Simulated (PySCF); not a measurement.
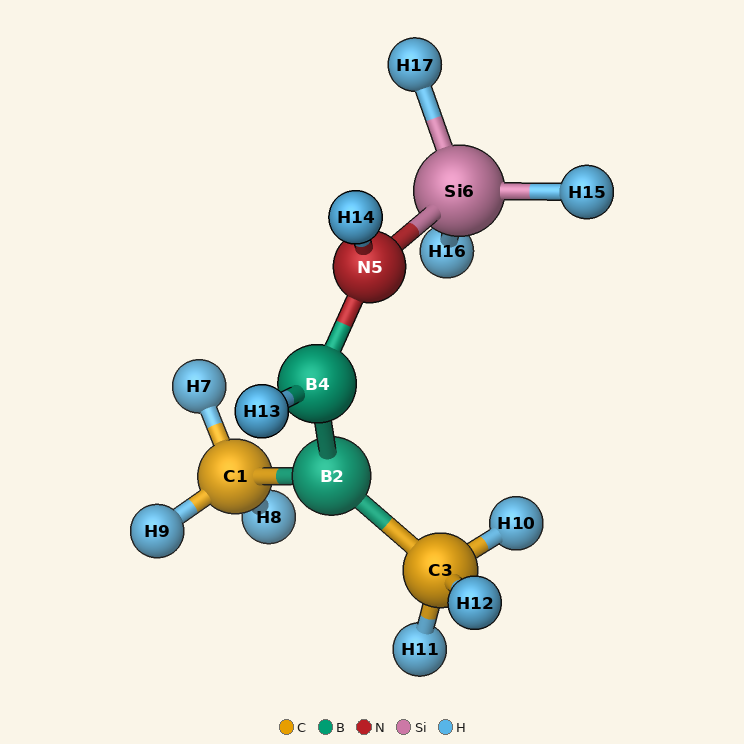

Computed geometry: GFN2-xTB optimisation. No frequency run is at hand to confirm it as a minimum. Method: B3LYP/pcJ-1 indirect spin-spin coupling, non-relativistic, gas phase (PySCF 2.14.0). Isotopes: 11B, 13C, 1H, 15N, 29Si.

Give the spin–spin coupling constants of these pairs, with the number of bonds between them: C1/B2, B2/B4, N5/Si6, Si6/H17, B2/H7, N5/H17, B2/H14, B4/H15.

```
    pair  bonds apart  J (Hz)
  C1, B2            1    41.8
  B2, B4            1    77.6
 N5, Si6            1    15.2
Si6, H17            1  −216.1
  B2, H7            2    −3.2
 N5, H17            2    −3.6
 B2, H14            3     8.8
 B4, H15            3     1.0
```

The geometry is semi-empirical. Around B, Si such bond lengths and angles can be off by a tenth of an ångström or more and by several degrees, and values that hang on the shape move with them.

Cost: the B3LYP/pcJ-1 indirect spin-spin coupling run behind this (17 atoms in its input) took 1.7 min of wall time on one thread of Arm Neoverse V1, with a peak memory of 1.1 GiB. The host was shared with other jobs, which can slow a run.
